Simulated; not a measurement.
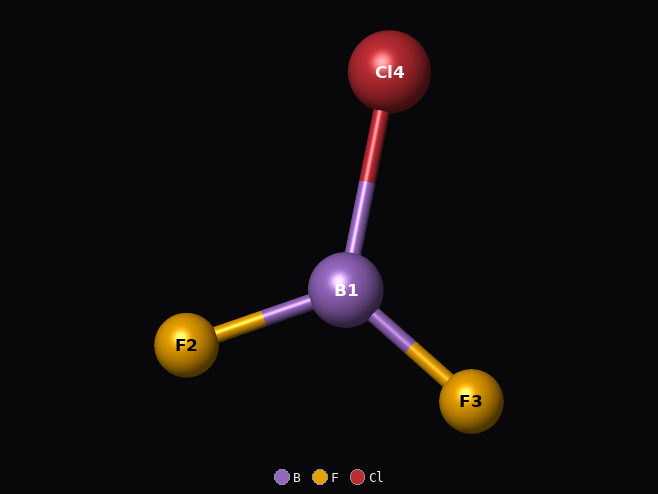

Sticks follow a distance rule. Harmonic vibrations computed with RKS PBE0-D4/def2-TZVP at a stationary point of the same level.

**How many imaginary frequencies does it have?**

A minimum: no imaginary frequency, and the lowest mode lies at 341 cm⁻¹.

**List the wavenumbers.**

6 modes: 341, 424, 603, 701, 1261, 1458 cm⁻¹.

The PBE0-D4/def2-TZVP vibrational analysis behind this (4 atoms in its input) took 18 s of wall time on 4 threads (processor not recorded). The program was a development build.
